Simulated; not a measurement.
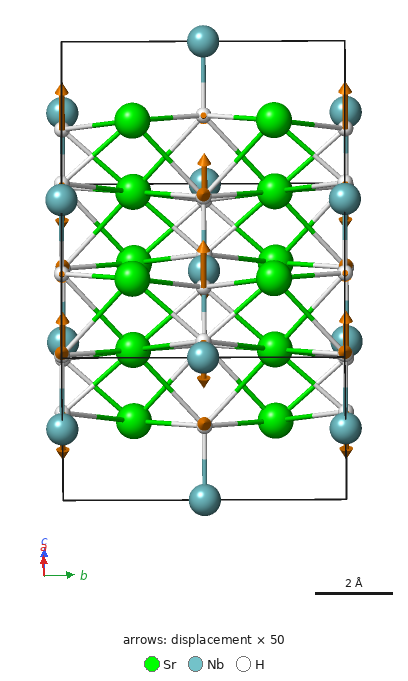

A relaxation of solid Sr₂NbH₄ (built on the random type). The starting structure is drawn; orange arrows show the displacements (the part carried along by the change of the cell is left out), 50 times their true length.

The picture is a ball-and-stick view of the conventional cell (4 times the calculation's cell), seen from a free direction. Lengths and directions refer to the drawn axes.

The calculation used an electronic-structure code, DFT PBE, scalar-relativistic, plane waves, PAW; settings changed.

Input
```yaml
crystal:
  lattice:
    - [0.0, 3.7161976197, 5.0308918594]
    - [3.297932079, 0.0, 5.0308918594]
    - [3.297932079, 3.7161976197, 0.0]
  atoms:
    - { symbol: Sr, position: [0.0, 0.5, 0.5] }
    - { symbol: Sr, position: [0.5, 0.0, 0.0] }
    - { symbol: Nb, position: [0.5, 0.5, 0.5] }
    - { symbol: H, position: [0.1553176997, 0.5588172622, 0.8446823003] }
    - { symbol: H, position: [0.5588172622, 0.1553176997, 0.4411827378] }
    - { symbol: H, position: [0.4411827378, 0.8446823003, 0.5588172622] }
    - { symbol: H, position: [0.8446823003, 0.4411827378, 0.1553176997] }
basis:
  ecutwfc: 420
  xc_grid: 3
  ecutrho_ratio: 12
kpoints:
  mp_grid: { grid: [8, 8, 8] }
hamiltonian:
  xc: pbe
scf:
  occupations: { method: gaussian, width: 0.1 }
  initial_density: { chi_scale: 0.1 }
output:
  forces: true
  eigenvalues: true
  stress: true
relax:
  adjacent_minimum: "off"
  f_tol: 0.01
  max_steps: 80
  cell: { stress_tol: 0.05 }
```

Run as
```bash
dft run input.yaml --threads 1 --pin off --max-ram 2560MiB --backend cpu --events-out ev --progress --plain --runs-dir out
```

Atoms of which element are displaced furthest, and by how much?

Answer. Hydrogen: up to 0.027 Å, against 0.000 Å for niobium.

What happened in the run?

Answer. The largest moves relative to the cell, 0.027 Å, are those of H4, H5, H6 and H7. H7 goes along [−3 0 −1]. Nb and Sr stay in place. The drawn cell changes as follows: a 6.596 → 6.591 Å (−0.1 %), b 7.432 → 7.385 Å (−0.6 %), c 10.062 → 10.067 Å (0.0 %); the volume changes by −0.7 %. Near-neighbour distances that change, for instance: Sr1–H4 2.913 → 2.894 Å, Sr1–H4 (another image) 2.527 → 2.536 Å, Sr1–Nb3 3.127 → 3.121 Å, Nb3–H4 1.959 → 1.965 Å. The space group stays Fmmm (No. 69). The energy falls by 0.3 meV per atom in 4 accepted moves (5 points after the start). Largest force component: 0.027 eV/Å at the start, 0.00069 eV/Å at the end. The pressure goes from 0.04 to −0.02 GPa. At 1 point the geometry stayed and the basis and grid were re-selected for the new cell (energy shift of less than 0.05 meV per atom at most each time). The run took 110 s on 1 thread of Arm Neoverse V1, on a shared host, peak memory 1.1 GiB.
